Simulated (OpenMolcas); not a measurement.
# HF/ANO-RCC-VDZP (DKH2) run of BCl (SMILES [B]Cl)

What is the vertical ionisation energy of BCl at HF/ANO-RCC-VDZP (DKH2)? 

The results are computed with OpenMolcas 26.06.

## Step 1: The molecule

BCl has 2 atoms, charge 0, and is taken as a singlet. As SMILES, `[B]Cl`. The shape is that of a PBE0-D4/def2-TZVP optimisation.

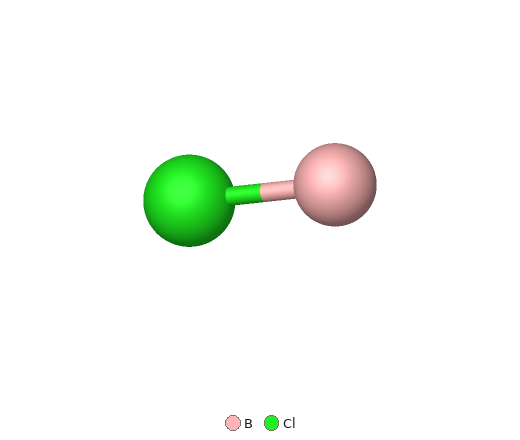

The structure, seen from a chosen angle (boron pink, chlorine green).

## Step 2: A single-point energy at HF/ANO-RCC-VDZP (DKH2)

Input file job.input:

```
&GATEWAY
Coord
2
angstrom
B        0.000000       0.000000      -0.069660
Cl       0.000000       0.000000       1.648190
Basis = ANO-RCC-VDZP
Group = NoSym
&SEWARD
Relativistic = R02O02
Expert
&SCF
PrOrbitals = 0
```

Launch:

```console
export MOLCAS_MEM=1860
pymolcas job.input > job.log
```

Standard output, shortened:

```text
--- Start Module: gateway ---
[...]
--- Stop Module: gateway /rc=_RC_ALL_IS_WELL_ ---
--- Start Module: seward ---
[...]
 ###    WARNING:  EXPERT option is ON!                                       ###
 ###############################################################################
               SEWARD will generate:
[...]
      Basis functions           32
--- Stop Module: seward /rc=_RC_ALL_IS_WELL_ ---
[...]
--- Start Module: scf ---
[...]
       Convergence after  10 Iterations
[...]
::    Total SCF energy                               -485.5701068498
[...]
      Total spin, S                                     0.0000000000
[...]
      Total electronic charge=   22.000000
      Total            charge=   -0.000000
[...]
      Dipole Moment (debye):
      Origin of the operator (angstrom)=    0.0000    0.0000    1.2369
                   X=  1.7446E-13               Y= -8.7495E-14               Z=  1.3916E+00           Total=  1.3916E+00
      Quadrupole Moment (debye*angstrom):
[...]
--- Stop Module: scf /rc=_RC_ALL_IS_WELL_ ---
[...]
```

Run time: 2.3 s. Hardware: 1 thread of Arm Neoverse V2, shared host; peak memory 0.38 GiB.

## Step 3: The doublet cation, same level

Input file job.input:

```
* BCl Hartree-Fock

&GATEWAY
 Coord
 2
 angstrom
 B        0.000000       0.000000      -0.069660
 Cl       0.000000       0.000000       1.648190
 Basis=ANO-RCC-VDZP
 Group=NoSym

&SEWARD
 Relativistic=R02O02
 Expert

&SCF
 UHF
 Charge=1
 Spin=2
 PrOrbitals=0
```

Launch:

```console
export MOLCAS_MEM=1860
pymolcas job.input > job.log
```

Standard output, shortened:

```text
--- Start Module: gateway ---
[...]
--- Stop Module: gateway /rc=_RC_ALL_IS_WELL_ ---
--- Start Module: seward ---
[...]
 ###    WARNING:  EXPERT option is ON!                                       ###
 ###############################################################################
               SEWARD will generate:
[...]
      Basis functions           32
--- Stop Module: seward /rc=_RC_ALL_IS_WELL_ ---
[...]
--- Start Module: scf ---
[...]
       Convergence after  16 Iterations
[...]
::    Total SCF energy                               -485.2390690498
[...]
      Total spin, S                                     0.5048531167
[...]
      Total electronic charge=   21.000000
      Total            charge=    1.000000
[...]
      Dipole Moment (debye):
      Origin of the operator (angstrom)=    0.0000    0.0000    1.2369
                   X=  1.6018E-13               Y=  1.2813E-13               Z= -3.9982E+00           Total=  3.9982E+00
      Center of Charge (angstrom)
[...]
--- Stop Module: scf /rc=_RC_ALL_IS_WELL_ ---
[...]
```

Wall time 2.6 s (1 thread of Arm Neoverse V2, shared host); peak memory 0.38 GiB.

## Step 4: Outcome

Level: HF/ANO-RCC-VDZP (DKH2).

| quantity | value |
| --- | --- |
| singlet BCl: total energy | -485.57011 Eh |
| singlet BCl: dipole moment | 1.39 D |
| singlet BCl: HOMO energy | -10.31 eV |
| singlet BCl: LUMO energy | 2.05 eV |
| singlet BCl: HOMO–LUMO gap | 12.36 eV |
| doublet cation: total energy | -485.23907 Eh |
| doublet cation: HOMO energy (highest over α and β) | -21.22 eV |
| doublet cation: LUMO energy (lowest over α and β) | -7.86 eV |
| doublet cation: ⟨S²⟩ | 0.760 |
| vertical ionisation energy (to the doublet cation) | 9.008 eV |

What this shows: The vertical ionisation energy comes to 9.01 eV (208 kcal/mol). −ε(HOMO) before ionisation, 10.31 eV, is 1.30 eV above this ionisation energy.
